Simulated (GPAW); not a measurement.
B$_{2}$H$_{4}$ (charge −1): geometry relaxation (part 1 of 5)

The run: geometry relaxation of B$_{2}$H$_{4}$, charge −1, multiplicity 2, SMILES B[BH2-]. Method and program: OLYP/real-space grid, UKS, scalar-relativistic datasets (GPAW 26.7.0).

The atoms were displaced at random from an optimised geometry.

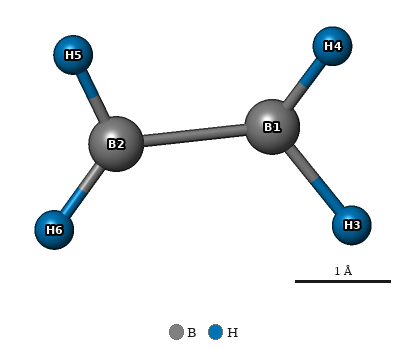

Fig. 1: The input geometry (ball-and-stick view, seen at a tilt; atoms are numbered from 1 in the order of the input). Bond lengths as drawn: B–B 1.69 Å and B–H 1.08 to 1.34 Å.

### The input (run.py)
```python
import numpy as np
from ase import Atoms
from ase.io import write
from ase.optimize import LBFGS
from ase.units import Bohr
from gpaw import GPAW, setup_paths
from gpaw.atom.configurations import parameters
from gpaw.atom.generator import Generator

# Set up the molecule
positions_bohr = np.array(
              [[ -0.594385,  -1.437547,  -0.141871],
               [  0.342042,   1.590605,   0.247329],
               [ -0.984268,  -3.039708,   1.790149],
               [  0.060753,  -2.652609,  -1.807672],
               [  0.911513,   2.447122,  -1.524302],
               [  0.321839,   2.785710,   1.992516]])
atoms = Atoms('BBHHHH', positions=positions_bohr * Bohr)
atoms.set_cell([13.0, 13.0, 13.0])
atoms.center()
atoms.set_initial_magnetic_moments([0.5, 0.5, 0.0, 0.0, 0.0, 0.0])

# Generate the setups first
for symbol in ['B', 'H']:
    Generator(symbol, xcname='GGA_X_OPTX+GGA_C_LYP', scalarrel=True, nofiles=True, txt=None).run(**parameters[symbol])
setup_paths.insert(0, '.')

# Ground state
calc = GPAW(mode='fd',
            h=0.16,
            xc='GGA_X_OPTX+GGA_C_LYP',
            charge=-1,
            occupations={'name': 'fermi-dirac', 'width': 0.0, 'fixmagmom': True},
            maxiter=100,
            symmetry='off',
            txt='-')
atoms.calc = calc

opt = LBFGS(atoms, trajectory='run.traj')
converged = opt.run(fmax=0.05, steps=60)
print('Converged:', converged)
print(f'Final energy = {atoms.get_potential_energy():.5f} eV')
print(f'r(H5-B1): {atoms.get_distance(5, 1):.4f} Ang')
print(f'r(H2-B0): {atoms.get_distance(2, 0):.4f} Ang')
write('relaxed.xyz', atoms)
```

Run as:
```bash
python3 -u run.py | tee run.out
```

### The program's output
```
__  _  _
 | _ |_)|_||  |
 |__||  | ||/\| - 26.7.0

units:  Angstrom and eV
cores:  1
OpenMP: False

Versions:
  Python: 3.12.14
  ASE:    3.29.0
  Numpy:  2.5.5
  Scipy:  1.18.1
  Libxc:  7.0.0

        _gpaw.cpython-312-x86_64-linux-gnu.so

Input parameters:
  mode=FD(),
  charge=-1,
  h=0.16,
  maxiter=100,
  occupations=Occupations(name='fermi-dirac', width=0.0, fixmagmom=True),
  symmetry=Symmetry(point_group=False, time_reversal=False),
  xc=XC(name='GGA_X_OPTX+GGA_C_LYP')

Diagonalizing LCAO Hamiltonian
Converting LCAO to fd mode
         .-------------------------------.
        /|                               |
       / |                               |
      /  |                               |
     /   |                               |
    /    |                               |
   /     |                               |
  /      |                               |
 *       |                               |
 |       |                               |
 |       |            H                  |
 |       |            B                  |
 |       |         H   H                 |
 |       |          B                    |
 |       |          H                    |
 |       |                               |
 |       .-------------------------------.
 |      /                               /
 |     /                               /
 |    /                               /
 |   /                               /
 |  /                               /
 | /                               /
 |/                               /
 *-------------------------------*

Atoms  # Å, Bohr magnetons
|   | symbol |        x |        y |        z |    initial magnetic moments |
|---|--------|----------|----------|----------|-----------------------------|
| 0 |      B | 6.204715 | 5.806488 | 6.376017 | ( 0.0000,  0.0000,  0.5000) |
| 1 |      B | 6.700251 | 7.408917 | 6.581973 | ( 0.0000,  0.0000,  0.5000) |
| 2 |      H | 5.998398 | 4.958661 | 7.398398 | ( 0.0000,  0.0000,  0.0000) |
| 3 |      H | 6.551399 | 5.163505 | 5.494514 | ( 0.0000,  0.0000,  0.0000) |
| 4 |      H | 7.001602 | 7.862166 | 5.644467 | ( 0.0000,  0.0000,  0.0000) |
| 5 |      H | 6.689560 | 8.041339 | 7.505486 | ( 0.0000,  0.0000,  0.0000) |

Unit cell  # Å
| periodic |         x |         y |         z |   lengths |    angles |
|----------|-----------|-----------|-----------|-----------|-----------|
|       no | 13.000000 |  0.000000 |  0.000000 | 13.000000 | 90.000000 |
|       no |  0.000000 | 13.000000 |  0.000000 | 13.000000 | 90.000000 |
|       no |  0.000000 |  0.000000 | 13.000000 | 13.000000 | 90.000000 |

Number of symmetries: 1
Symmetry operations  # r_c * U_cc + t_c -> r_c
|   | kind |            matrix            |
|---|------|------------------------------|
| 0 |  E   |  1, 0, 0,  0, 1, 0,  0, 0, 1 |

BZ-sampling:
  Number of BZ points: 1
  Number of IBZ points: 1

  Monkhorst-Pack size: [1, 1, 1]
  Monkhorst-Pack shift: [0, 0, 0]

K-points  # in reciprocal-cell coordinates
|   |                                coordinates |     weight |
|---|--------------------------------------------|------------|
| 0 | (  0.00000000,   0.00000000,   0.00000000) | 1.00000000 |

Uniform wave function grid shape: (np.int64(79), np.int64(79), np.int64(79))
Spin-components: 2 (collinear spins)
Bands:           12
Projectors:      22
Spin-degeneracy: 1
Datatype:        float64

  Storage: CPU
  Wave functions: 94_663_488 bytes (94_663_488 per core)

Parallelization:
  kpt:    1
  domain: 1
  band:   1

Density:
  Valence electrons: 10.0
  Components: 2
  Grid points: [80 80 80]
  Charge: -1.0  # |e|

Potential:
  Grid points: [80 80 80]

species:
  B:
    name:    Boron
    Z:       5.0
    valence: 3
    core:    2
    charge:  0.0  # [|e|]
    file:    B.GGA_X_OPTX+GGA_C_LYP
    compensation charges:
      type: gauss
      rc: 0.20  # [Å]
      lmax: 2
    cutoffs:
      filter: 1.14  # [Å]
      core: 1.38  # [Å]
    projectors
    | kind |    occ | energy [eV] | rcut [Å] |
    |------|--------|-------------|----------|
    |   2s |  2.000 |      -9.414 |    0.635 |
    |   2p |  1.000 |      -3.456 |    0.635 |
    |    s |        |      17.797 |    0.635 |
    |    p |        |      23.755 |    0.635 |
    |    d |        |       0.000 |    0.635 |

    Using partial waves for B as LCAO basis

  H:
    name:    Hydrogen
    Z:       1.0
    valence: 1
    core:    0
    charge:  0.0  # [|e|]
    file:    H.GGA_X_OPTX+GGA_C_LYP
    compensation charges:
      type: gauss
      rc: 0.15  # [Å]
      lmax: 2
    cutoffs:
      filter: 0.85  # [Å]
      core: 0.53  # [Å]
    projectors
    | kind |    occ | energy [eV] | rcut [Å] |
    |------|--------|-------------|----------|
    |   1s |  1.000 |      -6.487 |    0.476 |
    |    s |        |      20.724 |    0.476 |
    |    p |        |       0.000 |    0.476 |

    Using partial waves for H as LCAO basis

Reference energy: -1391.912813  # eV

eigensolver:
  PPCG
  Converge bands: occupied
  niter=2

density mixing:
  MSR1-Mixer
  Pratt-step length: 0.05
  Maximum mixing coefficient: 0.75
  Old densities: 10
  SVD Regularization: 0.005
  Good broyden scale: 1.0
  Trust region scale: 1.0
  Backstep threshold: 4.0
  History deletion threshold: 6.0
  Fourier metric: weight=20.0, sigma=0.015

occupation numbers:
  Fixed magnetic moment: 1.000
  # Zero width

FastPoissonSolver using
    Stencil: 6*3+1=19 point O(h^6) finite-difference Laplacian
    FFT axes: []
    FST axes: [np.int64(0), np.int64(1), np.int64(2)]

xc functional:
  name: GGA_X_OPTX+GGA_C_LYP with 2 nearest neighbor stencil
interpolation: tri-quintic # 5. degree polynomial

Initialization done in: 5.488 s

convergence criteria:
- Maximum [total energy] change in last 3 cyles: 0.0005 eV / valence electron
- Maximum integral of absolute [dens]ity change: 0.0001 electrons / valence electron
- Maximum integral of absolute [eigenst]ate change: 4e-08 eV^2 / valence electron
maximum number of iterations: 100

SCF iterations
|iter     |     time |      energy | eigst |  dens |  magmom |
|---------|----------|-------------|-------|-------|---------|
|iter:   1| 00:00:08 |  -25.064705 | +1.34 |       |  +0.9816|
|iter:   2| 00:00:12 |  -24.980149 | +0.21 | -0.47 |  +0.9825|
|iter:   3| 00:00:17 |  -24.121708 | +0.78 | -0.50 |  +0.9952|
|iter:   4| 00:00:21 |  -24.132895 | +0.13 | -1.04 |  +0.9974|
|iter:   5| 00:00:25 |  -24.153714 | -0.74 | -1.34 |  +0.9995|
|iter:   6| 00:00:29 |  -24.157133 | -1.27 | -1.82 |  +0.9998|
|iter:   7| 00:00:34 |  -24.158456c| -1.71 | -2.15 |  +1.0000|
|iter:   8| 00:00:38 |  -24.158938c| -2.02 | -2.64 |  +1.0000|
|iter:   9| 00:00:42 |  -24.159172c| -2.36 | -2.78 |  +1.0000|
|iter:  10| 00:00:46 |  -24.159298c| -2.62 | -3.20 |  +1.0000|
|iter:  11| 00:00:50 |  -24.159346c| -2.94 | -3.13 |  +1.0000|
|iter:  12| 00:00:54 |  -24.159385c| -3.16 | -3.28 |  +1.0000|
|iter:  13| 00:00:59 |  -24.159389c| -3.50 | -3.35 |  +1.0000|
|iter:  14| 00:01:03 |  -24.159405c| -3.74 | -3.52 |  +1.0000|
|iter:  15| 00:01:07 |  -24.159405c| -4.09 | -3.48 |  +1.0000|
|iter:  16| 00:01:11 |  -24.159406c| -4.38 | -3.84 |  +1.0000|
|iter:  17| 00:01:16 |  -24.159406c| -4.72 | -3.95 |  +1.0000|
|iter:  18| 00:01:20 |  -24.159405c| -4.98 | -4.33c|  +1.0000|
|iter:  19| 00:01:25 |  -24.159406c| -5.31 | -4.31c|  +1.0000|
|iter:  20| 00:01:29 |  -24.159406c| -5.56 | -4.51c|  +1.0000|
|iter:  21| 00:01:33 |  -24.159406c| -5.93 | -4.54c|  +1.0000|
|iter:  22| 00:01:37 |  -24.159406c| -6.22 | -4.76c|  +1.0000|
|iter:  23| 00:01:41 |  -24.159405c| -6.52 | -4.77c|  +1.0000|
|iter:  24| 00:01:45 |  -24.159405c| -6.84 | -5.25c|  +1.0000|
|iter:  25| 00:01:49 |  -24.159405c| -7.12 | -5.14c|  +1.0000|
|iter:  26| 00:01:53 |  -24.159405c| -7.43c| -5.45c|  +1.0000|

Converged in 26 steps
SCF loop duration: 107.323 s (4.128 s/step)
Energy contributions relative to reference atoms: (reference = -1391.912813)

Energy contributions:
  Kinetic:          31.380951
  Coulomb:         -27.271454
  Zero:              0.018971
  External:          0.000000
  Xc:              -28.287874
  Entropy:           0.000000
  Spinorbit:         0.000000
  ----------------------------
  Free energy:     -24.159405
  Extrapolated:    -24.159405

dipole moment: (-6.398266, -6.433986, -6.561909)  # |e|*Ang

Total magnetic moment: (0.000000, 0.000000, 1.000000)

Local magnetic moments
|        x |        y |         z |
|----------|----------|-----------|
| 0.000000 | 0.000000 |  0.067638 |  # B    0
| 0.000000 | 0.000000 |  0.060980 |  # B    1
| 0.000000 | 0.000000 | -0.003742 |  # H    2
| 0.000000 | 0.000000 | -0.003715 |  # H    3
| 0.000000 | 0.000000 | -0.002595 |  # H    4
| 0.000000 | 0.000000 | -0.002861 |  # H    5

Fermi levels: 2.585, 1.788
Eigenvalues  # (at kpt = [0.000, 0.000, 0.000])
| band index |      eig [eV] | occ [0-1] |      eig [eV] | occ [0-1] |
|------------|---------------|-----------|---------------|-----------|
|          0 |        -6.997 |     1.000 |        -6.571 |     1.000 |
|          1 |        -5.087 |     1.000 |        -4.827 |     1.000 |
|          2 |        -2.727 |     1.000 |        -2.630 |     1.000 |
|          3 |        -1.217 |     1.000 |        -1.122 |     1.000 |
|          4 |        -0.493 |     1.000 |        -0.274 |     1.000 |
|          5 |         1.312 |     1.000 |         2.264 |     0.000 |
|          6 |         2.905 |     0.000 |         2.917 |     0.000 |
|          7 |         3.229 |     0.000 |         3.236 |     0.000 |
|          8 |         3.277 |     0.000 |         3.309 |     0.000 |
|          9 |         3.396 |     0.000 |         3.694 |     0.000 |
|         10 |         3.619 |     0.000 |         3.729 |     0.000 |
|         11 |         3.737 |     0.000 |         3.784 |     0.000 |

Gap: 0.641 eV
Transition (v -> c):
  (s=1, k=0, n=5, [0.00, 0.00, 0.00]) -> (s=0, k=0, n=6, [0.00, 0.00, 0.00])
No difference between direct/indirect transitions
vacuum-level: 0.000  # V

Forces  # eV/Ang
|        x |        y |        z |
|----------|----------|----------|
|  0.49064 |  0.11923 |  3.36128 |  # B    0
| -1.72571 | -3.68574 |  0.54598 |  # B    1
| -0.20855 |  1.00225 | -1.00248 |  # H    2
|  0.16039 | -0.89457 | -1.85310 |  # H    3
|  1.32088 |  2.04516 | -3.29272 |  # H    4
| -0.01910 |  1.39711 |  2.23380 |  # H    5

Force computation time: 0.067  # s
       Step     Time          Energy          fmax
LBFGS:    0 00:01:53      -24.159405        4.106195
         .-------------------------------.
        /|                               |
       / |                               |
      /  |                               |
     /   |                               |
    /    |                               |
   /     |                               |
  /      |                               |
 *       |                               |
 |       |                               |
 |       |            H                  |
 |       |            B                  |
 |       |         H   H                 |
 |       |          B                    |
 |       |          H                    |
 |       |                               |
 |       .-------------------------------.
 |      /                               /
 |     /                               /
 |    /                               /
 |   /                               /
 |  /                               /
 | /                               /
 |/                               /
 *-------------------------------*

Atoms  # Å, Bohr magnetons
|   | symbol |        x |        y |        z |    initial magnetic moments |
|---|--------|----------|----------|----------|-----------------------------|
| 0 |      B | 6.211724 | 5.808191 | 6.424036 | ( 0.0000,  0.0000,  0.0676) |
| 1 |      B | 6.675598 | 7.356263 | 6.589773 | ( 0.0000,  0.0000,  0.0610) |
| 2 |      H | 5.995419 | 4.972979 | 7.384077 | ( 0.0000,  0.0000, -0.0037) |
| 3 |      H | 6.553691 | 5.150725 | 5.468041 | ( 0.0000,  0.0000, -0.0037) |
| 4 |      H | 7.020472 | 7.891383 | 5.597428 | ( 0.0000,  0.0000, -0.0026) |
| 5 |      H | 6.689287 | 8.061298 | 7.537398 | ( 0.0000,  0.0000, -0.0029) |

Unit cell  # Å
| periodic |         x |         y |         z |   lengths |    angles |
|----------|-----------|-----------|-----------|-----------|-----------|
|       no | 13.000000 |  0.000000 |  0.000000 | 13.000000 | 90.000000 |
|       no |  0.000000 | 13.000000 |  0.000000 | 13.000000 | 90.000000 |
|       no |  0.000000 |  0.000000 | 13.000000 | 13.000000 | 90.000000 |

Initialization done in: 2.456 s

convergence criteria:
- Maximum [total energy] change in last 3 cyles: 0.0005 eV / valence electron
- Maximum integral of absolute [dens]ity change: 0.0001 electrons / valence electron
- Maximum integral of absolute [eigenst]ate change: 4e-08 eV^2 / valence electron
maximum number of iterations: 100

SCF iterations
|iter     |     time |      energy | eigst |  dens |  magmom |
|---------|----------|-------------|-------|-------|---------|
|iter:   1| 00:01:58 |  -25.339227 | +0.38 |       |  +1.0127|
|iter:   2| 00:02:02 |  -25.300558 | -0.73 | -1.22 |  +1.0121|
|iter:   3| 00:02:06 |  -24.957153 | -0.21 | -1.25 |  +1.0063|
|iter:   4| 00:02:11 |  -24.826808 | -1.08 | -1.70 |  +1.0033|
|iter:   5| 00:02:15 |  -24.720207 | -1.68 | -2.00 |  +1.0009|
|iter:   6| 00:02:19 |  -24.693944 | -2.29 | -2.39 |  +1.0003|
|iter:   7| 00:02:23 |  -24.683325 | -2.77 | -2.81 |  +1.0000|
|iter:   8| 00:02:28 |  -24.683272 | -3.16 | -3.00 |  +1.0000|
|iter:   9| 00:02:32 |  -24.682994c| -3.46 | -3.26 |  +1.0000|
|iter:  10| 00:02:37 |  -24.683035c| -3.83 | -3.75 |  +1.0000|
|iter:  11| 00:02:41 |  -24.683036c| -4.10 | -3.58 |  +1.0000|
|iter:  12| 00:02:46 |  -24.683091c| -4.44 | -4.17c|  +1.0000|
|iter:  13| 00:02:50 |  -24.683064c| -4.75 | -4.13c|  +1.0000|
|iter:  14| 00:02:55 |  -24.683070c| -5.05 | -4.47c|  +1.0000|
|iter:  15| 00:02:59 |  -24.683062c| -5.36 | -4.83c|  +1.0000|
|iter:  16| 00:03:04 |  -24.683054c| -5.65 | -4.37c|  +1.0000|
|iter:  17| 00:03:08 |  -24.683060c| -5.93 | -4.90c|  +1.0000|
|iter:  18| 00:03:13 |  -24.683064c| -6.14 | -4.68c|  +1.0000|
|iter:  19| 00:03:18 |  -24.683063c| -6.44 | -4.44c|  +1.0000|
|iter:  20| 00:03:21 |  -24.683064c| -6.79 | -4.88c|  +1.0000|
|iter:  21| 00:03:25 |  -24.683062c| -7.11 | -4.47c|  +1.0000|
|iter:  22| 00:03:30 |  -24.683065c| -7.43c| -5.25c|  +1.0000|

Converged in 22 steps
SCF loop duration: 94.493 s (4.295 s/step)
Energy contributions relative to reference atoms: (reference = -1391.912813)
```

Cost: the GPAW run behind this (6 atoms in its input) took 21 min on one thread of Intel Xeon 6975P-C (Granite Rapids). The host was shared with other jobs.
